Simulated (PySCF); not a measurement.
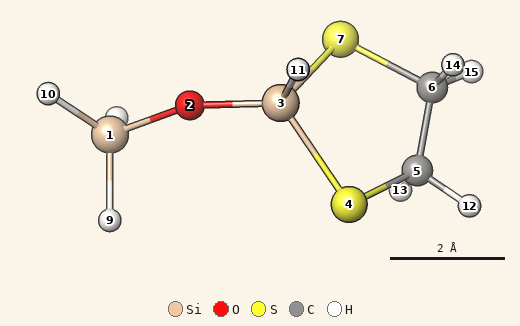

*The structure as given in the input (ball-and-stick view, seen at a tilt; atoms are numbered from 1 in the order of the input).*

# Run report: C2H8OS2Si2, NMR shielding calculation

System: C2H8OS2Si2.
Method: GIAO PBE0/pcSseg-1 NMR shielding, non-relativistic, gas phase (PySCF 2.14.0).

The geometry comes from this level: GFN2-xTB, MD frame at 625 fs, 400 K. It belongs to a series of runs on one base structure; here: MD frame at 625 fs, 400 K. Figures and captions count atoms from 1; the log counts them from 0 in places.

The input:
```
{"job": {"kind": "nmr", "xc": "PBE0", "basis": "pcSseg-1", "pop": false}, "charge": 0, "multiplicity": 1}
Si     2.705300     0.943100    -0.536600
O      1.266700     1.141300     0.317300
Si    -0.339900     1.045300     0.598400
S     -1.791300     1.337800    -0.967900
C     -2.598200    -0.272300    -0.736200
C     -2.609300    -0.862200     0.628500
S     -0.869200    -0.942600     1.216800
H      2.950600    -0.552200    -0.767500
H      2.436000     1.577300    -1.893000
H      3.711900     1.659400     0.303500
H     -0.806900     1.927300     1.600400
H     -3.635200    -0.073900    -1.160300
H     -2.156100    -1.012800    -1.424900
H     -3.094200    -0.222700     1.349400
H     -3.057900    -1.900200     0.654100
```

The first line tells a small driver script what to run in PySCF; the rest is the geometry in Å.

Launched with:
```bash
OMP_NUM_THREADS=1 python <driver script> task.json out
```

Log:
```
coarse grid: 14720 points
cycle   1  E = -1530.8069957824  dE =  7.088e-01  |g| = 7.483e-01  |ddm| = 3.712e+00
cycle   2  E = -1530.6200701822  dE =  1.869e-01  |g| = 1.248e+00  |ddm| = 1.541e+00
cycle   3  E = -1530.9087859811  dE = -2.887e-01  |g| = 1.209e-01  |ddm| = 1.055e+00
cycle   4  E = -1530.9120026733  dE = -3.217e-03  |g| = 4.217e-02  |ddm| = 1.884e-01
cycle   5  E = -1530.9124246991  dE = -4.220e-04  |g| = 9.342e-03  |ddm| = 6.197e-02
cycle   6  E = -1530.9124477357  dE = -2.304e-05  |g| = 3.636e-03  |ddm| = 1.718e-02
cycle   7  E = -1530.9124511260  dE = -3.390e-06  |g| = 9.294e-04  |ddm| = 4.628e-03
final grid: 123944 points
cycle   8  E = -1530.9667317565  dE = -1.616e-05  |g| = 9.195e-03  |ddm| = 2.267e-02
cycle   9  E = -1530.9667097387  dE =  2.202e-05  |g| = 1.379e-02  |ddm| = 1.747e-02
cycle  10  E = -1530.9667481099  dE = -3.837e-05  |g| = 1.260e-03  |ddm| = 1.132e-02
cycle  11  E = -1530.9667484631  dE = -3.533e-07  |g| = 2.076e-04  |ddm| = 1.480e-03
cycle  12  E = -1530.9667484725  dE = -9.387e-09  |g| = 8.501e-05  |ddm| = 3.156e-04
cycle  13  E = -1530.9667484742  dE = -1.646e-09  |g| = 2.002e-05  |ddm| = 8.711e-05
cycle  14  E = -1530.9667484743  dE = -9.732e-11  |g| = 5.564e-06  |ddm| = 2.770e-05
```

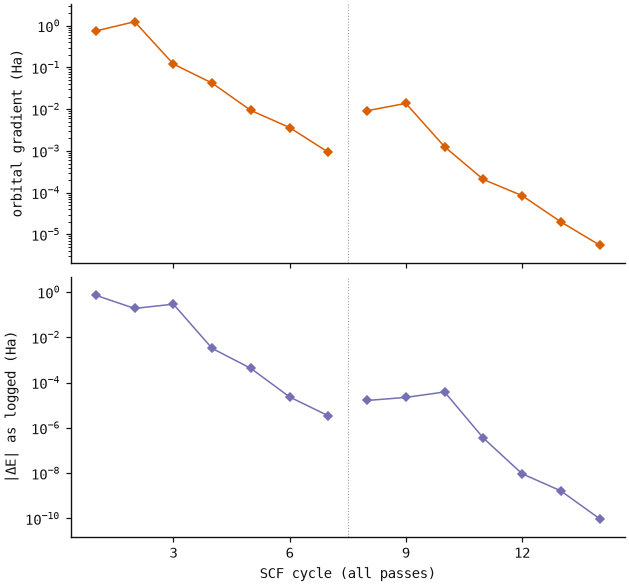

*Convergence of the self-consistent field: orbital gradient and size of the energy change against the SCF cycle. The dotted line marks the change from a coarse to the final integration grid.*

The first 7 cycles use a coarse grid, the final grid takes over at cycle 8, and the field converges after 14 cycles in all.

```
converged SCF energy = -1530.9667484743

GIAO shielding tensors (ppm)
atom      isotropic    diamagn.    paramagn.     s11        s22        s33       span
  0 Si     381.968     877.616    -495.647    346.685    352.961    446.259     99.575
  1 O      298.986     399.228    -100.242    250.757    315.898    330.303     79.546
  2 Si     337.038     877.568    -540.530    281.570    336.758    392.786    111.216
  3 S      588.782    1058.369    -469.587    490.017    577.007    699.322    209.304
  4 C      147.589     248.309    -100.720    117.543    158.564    166.659     49.116
  5 C      146.850     254.503    -107.653    112.081    155.968    172.500     60.420
  6 S      585.385    1059.743    -474.358    486.060    528.571    741.525    255.466
  7 H       25.494      28.323      -2.829     21.908     24.632     29.942      8.034
  8 H       25.624      27.687      -2.063     21.959     24.688     30.223      8.264
  9 H       25.940      26.718      -0.779     22.265     24.114     31.439      9.174
 10 H       25.470      28.507      -3.037     21.376     23.276     31.757     10.381
 11 H       27.716      27.138       0.579     20.785     26.051     36.314     15.528
 12 H       28.455      30.997      -2.542     22.710     26.812     35.842     13.133
 13 H       28.887      30.552      -1.665     23.006     26.948     36.706     13.700
 14 H       27.859      28.973      -1.113     21.501     25.479     36.598     15.097
```

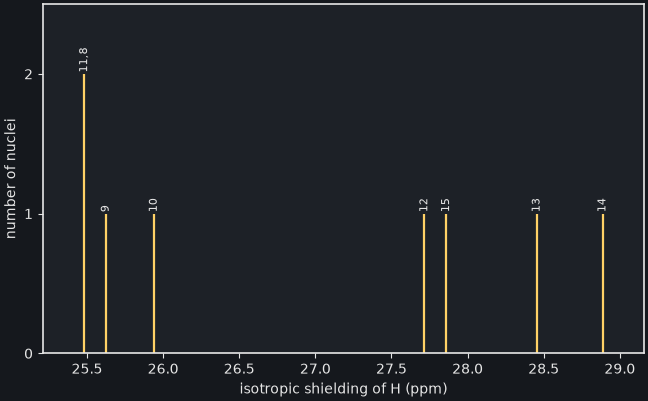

*Isotropic shieldings of the hydrogen nuclei in this fixed geometry, labelled by atom number; shielding grows to the right, so chemical shift grows to the left.*

The least shielded is H11 (25.5 ppm), the most shielded H14 (28.9 ppm).

Results in brief:

- outcome: converged
- total energy: −1530.966748 hartree
- HOMO: −6.91 eV
- LUMO: −0.50 eV
- dipole moment: 0.68 D
- isotropic shielding, Si: 337.0 to 382.0 ppm
- isotropic shielding, O: 299.0 ppm
- isotropic shielding, S: 585.4 to 588.8 ppm
- isotropic shielding, C: 146.8 to 147.6 ppm
- isotropic shielding, H: 25.5 to 28.9 ppm
- hardware: 1 CPU thread, shared host
- wall time: 74 s
- peak memory: 0.92 GiB

Hardware used: one thread of Intel Xeon at 2.5 GHz. The machine was shared with other jobs.
